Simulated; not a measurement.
# Thickness series of a Mg/MoS2/ZrN junction, part 7 of 7

Aim: the conductance of Mg/MoS2/ZrN junctions as the barrier thickens. The lower electrode is Mg hcp(0001), the upper one ZrN rock salt(111); the barrier is MoS2 3R layers (two layers in the relaxed core). In the first transport cell, after relaxation, the nearest pair of electrode and barrier is Mg–S at 2.58 Å, along the normal, at the lower face and N–S at 3.24 Å, at a slant, too long for a bond, at the upper one. A gap without bonds adds to the barrier. All share a net of side 3.17 Å, which strains the lower electrode by -0.6 %, the upper one by -2.5 % and the barrier by +0.0 %, against typed lattice constants near PBE's. The first steps treat the bulk electrodes alone.

PBE+D3(BJ) DFT, plane waves, PAW files (the session's first sound run).

So far, transmission at the Fermi level (a spin, zone mean): step 5 (T(E) of the junction) 5.7e-4; step 6 (conductance, atomic planes in the barrier 3, gap between the electrodes 8.39 Å) 0.00728; step 7 (conductance, 32 atoms) 5.1e-4; step 8 (conductance, atomic planes in the barrier 9, gap between the electrodes 20.3 Å) 3.0e-5; step 11 (a check of the settings, 32 atoms: output.transmission.temperature = 400.0) 5.7e-4. Also channels of the lower lead: step 5 0.882; step 7 0.894; step 11 0.882.

### Step 12. The same cell, other settings, 29 atoms

This step: PBE DFT, plane waves, PAW files; ballistic transmission by layer matching between semi-infinite leads; changed: kpoints.mp_grid.grid = [8, 8, 1].

System of this step: Mg/MoS2/ZrN. The cell holds 29 atoms: 11 Mg, 2 S, 1 Mo, 8 N and 7 Zr. Cell: a = 3.170 Å, b = 3.170 Å, c = 65.827 Å, α = 90.0°, β = 90.0°, γ = 120.0°. Regions: left electrode, 11 atoms (11 Mg); barrier, 3 atoms (2 S and 1 Mo); right electrode, 15 atoms (8 N and 7 Zr). Vacuum lies along c.

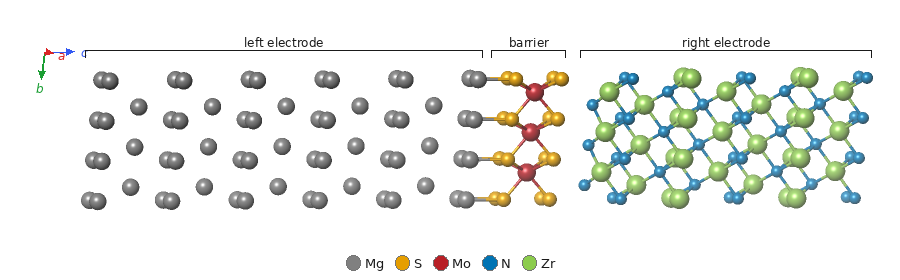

The cell of this step (magnesium grey, sulfur orange, molybdenum red, nitrogen blue, zirconium green). Bonds to atoms that aren't drawn are left out. 1×3×1 cells are drawn. Some periodic images of atoms are drawn too.

This run repeats an earlier one, its twin (the conductance run, 3 atomic planes between the electrodes), with one setting changed (kpoints.mp_grid.grid; files written aside). It is meant to test whether the SCF mesh is converged. Where the input is shown as a difference, that is against the step before, not the twin.

The input, input.yaml:

```yaml
crystal:
  lattice:
    - [3.17, 0.0, 0.0]
    - [-1.585, 2.74530053, 0.0]
    - [0.0, 0.0, 65.8265359825]
  atoms:
    - { symbol: Mg, position: [0.0, 0.0, 0.1063400936] }
    - { symbol: Mg, position: [0.33333333, 0.66666667, 0.144696723] }
    - { symbol: Mg, position: [0.0, 0.0, 0.1830533524] }
    - { symbol: Mg, position: [0.33333333, 0.66666667, 0.2214099818] }
    - { symbol: Mg, position: [0.0, 0.0, 0.2597666112] }
    - { symbol: Mg, position: [0.33333333, 0.66666667, 0.2981232406] }
    - { symbol: Mg, position: [0.0, 0.0, 0.33647987] }
    - { symbol: Mg, position: [0.33333333, 0.66666667, 0.3748364994] }
    - { symbol: Mg, position: [0.0, 0.0, 0.4131931288] }
    - { symbol: Mg, position: [0.33333333, 0.66666667, 0.4515497582] }
    - { symbol: Mg, position: [0.0, 0.0, 0.4893145089] }
    - { symbol: S, position: [0.0, 0.0, 0.528554479] }
    - { symbol: Mo, position: [0.66666667, 0.33333333, 0.5524793549] }
    - { symbol: S, position: [0.0, 0.0, 0.5761879638] }
    - { symbol: "N", position: [0.33333333, 0.66666667, 0.6167370019] }
    - { symbol: Zr, position: [0.66666667, 0.33333333, 0.6300531123] }
    - { symbol: "N", position: [0.0, 0.0, 0.650330558] }
    - { symbol: Zr, position: [0.33333333, 0.66666667, 0.6706080037] }
    - { symbol: "N", position: [0.66666667, 0.33333333, 0.6908854494] }
    - { symbol: Zr, position: [0.0, 0.0, 0.7111628951] }
    - { symbol: "N", position: [0.33333333, 0.66666667, 0.7314403408] }
    - { symbol: Zr, position: [0.66666667, 0.33333333, 0.7517177865] }
    - { symbol: "N", position: [0.0, 0.0, 0.7719952322] }
    - { symbol: Zr, position: [0.33333333, 0.66666667, 0.7922726779] }
    - { symbol: "N", position: [0.66666667, 0.33333333, 0.8125501236] }
    - { symbol: Zr, position: [0.0, 0.0, 0.8328275693] }
    - { symbol: "N", position: [0.33333333, 0.66666667, 0.853105015] }
    - { symbol: Zr, position: [0.66666667, 0.33333333, 0.8733824607] }
    - { symbol: "N", position: [0.0, 0.0, 0.8936599064] }
kpoints:
  mp_grid: { grid: [8, 8, 1] }
scf:
  occupations: { method: fermi_dirac, width: 0.1 }
  max_iter: 150
hamiltonian:
  xc: pbe
output:
  transmission:
    kmesh: [30, 30]
    e_range: [-0.26, 0.27]
    de: 0.0375
    leads: [[4, 6], [21, 23]]
```

Launch:

```
$ dft run input.yaml --threads 4 --pin off --max-ram 10240MiB --backend cpu --events-out ev --progress --plain --runs-dir out
```

Numbers of over 12 decimals in the logs are rounded to 6 here.

Log:

```text
[...]
Crystal: 29 atoms, lattice volume = 572.862 Å³
Basis set: ecut = 420 eV, 11175 PW (Γ)
Bands: 159, of which v1, the nominal top of the filled ones, is band 130 counted from 1 (129 counted from 0)
Symmetry: 6 space group operations
[...]
k-points: 10 of 64 (time reversal used)
[...]
SCF iter   1: F=—  HF=-60308.769110 eV  |F-HF|=—  |Δ(HF+E_count)|=         —  Δρ=2.44e-2  dr2=1.67e3  ethr=1.77e-3  ⟨swp⟩=9.9  Hψ=7964  notcnv=0  defer=2
[...]
SCF iter  12: F=-60304.051785 eV  HF=-60304.051785 eV  |F-HF|=8.01e-9  |Δ(HF+E_count)|=   5.01e-8  Δρ=1.24e-6  dr2=2.42e-8  ethr=3.85e-11  ⟨swp⟩=3.1  Hψ=3360  notcnv=0
SCF 1 converged in 12 iterations: F = -60304.051785 eV  dr2 = 2.42e-8
[...]
transmission: 506 of 5005 steps passed
transmission: 1001 of 5005 steps passed
[...]
transmission: 5005 of 5005 steps passed
SCF converged after 12 iterations
Free energy (F): -60304.051785 eV
[...]
Internal energy: -60303.751374 eV  (E = F + TS)
E sigma→0 (E₀):  -60303.901579 eV
Entropy (-TS):   -0.300411 eV (-10.359 meV/atom)
Fermi energy:    7.679028 eV
[...]
--- Band table (eV; the first three rows and the last of 10) ---
  k-point 0: bands = [... 126 lower, 7.0527, 7.3391, 7.3391, 7.3588, 7.6867, 7.6867, 7.8728, 7.9357, ... 25 higher]
  k-point 1: bands = [... 126 lower, 6.8086, 7.1645, 7.2270, 7.3260, 7.6466, 7.8815, 8.0093, 8.0762, ... 25 higher]
  k-point 2: bands = [... 126 lower, 6.6276, 7.1181, 7.1713, 7.3535, 7.6711, 7.7827, 8.5182, 8.5852, ... 25 higher]
  k-point 9: bands = [... 126 lower, 7.3649, 7.3808, 7.5127, 7.9991, 8.1509, 8.3095, 8.3447, 8.5128, ... 25 higher]
--- Transmission ---
  basis      : 85 plane waves across, 55 finite elements along
  points     : 91, standing for a mesh of 30 x 30
[...]
filled         : 5.2 meV over the level at which it is neutral
    channels       : 8.611111e-1 a spin
[...]
slowest decay  : 0.0162 /Å at (0.3000, 0.0000)
[...]
filled         : 9.5 meV under the level at which it is neutral
    channels       : 1.286667e0 a spin
[...]
slowest decay  : 0.1589 /Å at (0.3333, 0.3000)
  junction   : crystal 0 to crystal 1, 19.06 to 49.33 Å
    transmission   : 7.395410e-3 a spin
[...]
resistance     : 1.4971e-1 Ω µm² beyond half of each lead's own
```

It took 2.3 min on 4 threads of Arm Neoverse V2, shared host; peak memory 2.3 GiB; 8.4 min of CPU time.

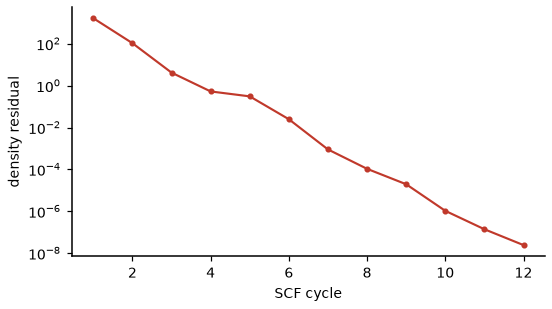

Residual by cycle in this run.

The run finished with changed settings (kpoints.mp_grid.grid = [8, 8, 1]); it serves as a test.

The conductance is 6.6e12 S/m² against 6.4e12 S/m² in the twin: a change of +3 %, at 0.73 times the CPU time.

Side by side:

```csv
quantity,this run,sound run,difference
free energy (eV),-60304.05,-60303.96,-0.0914
Fermi energy (eV),7.6790,7.6544,0.0246
"transmission at the Fermi level (a spin, zone mean)",0.0073954,0.0072819,1.1e-4
channels of the lower lead,0.86111,0.89444,-0.0333
channels of the upper lead,1.2867,1.2933,-0.00667
potential step in the lower lead (meV),91.4,34.3,57.1
ballistic conductance of the lower lead (S/m²),7.754e14,7.646e14,1.1e13
potential step in the upper lead (meV),11.3,6.2,5.10
ballistic conductance of the upper lead (S/m²),1.159e15,1.147e15,1.2e13
junction conductance (S/m²),6.632e12,6.438e12,1.9e11
```

One result that differs is the potential step in the lower lead, 91.4 meV against 34.3 meV.

### Step 13. Outcome

| Quantity | Value |
| --- | --- |
| 1/G at 8.39 Å gap | 0.155 Ω um² |
| 1/G at 20.3 Å gap | 45.8 Ω um² |
| decay constant β | 0.48 Å⁻¹ |

What this shows: A fit of ln G against d gives β = 0.48 Å⁻¹, and step by step the slopes are 0.43 and 0.53 Å⁻¹. They differ by more than a fifth, so the fit is an average; how much of this is a real bend and how much error of the runs wasn't traced. At the Fermi level the layers of the barrier in the wide-window run (6 planes) hold from 0.013 to 0.17 states an eV and atom. The program's largest error estimate on these conductances is 105 %, from the leads' potential steps, in the run that gave 5.1e11 S/m², so that value may be off by a large factor, and what is derived from it shares the doubt. In 3 of these 3 runs a lead's potential steps by more than 25 meV, which the program flags as too much. No spin-orbit coupling, phonons, disorder or image charges enter; the interfaces are ordered, one cell wide and lattice-matched by strain. Semilocal gaps are too small, which can bring a band edge of the barrier nearer to the Fermi level than it is.

[Logs are printed without paths, hosts, clocks, repeated set-up lines and the standing remarks that a program may print on its own settings, such as how far it seeks lower states.]

[Hosts, paths, dates, database ids (printed as entryN), source tags and the programs' standing remarks are cut or masked in the printed files.]
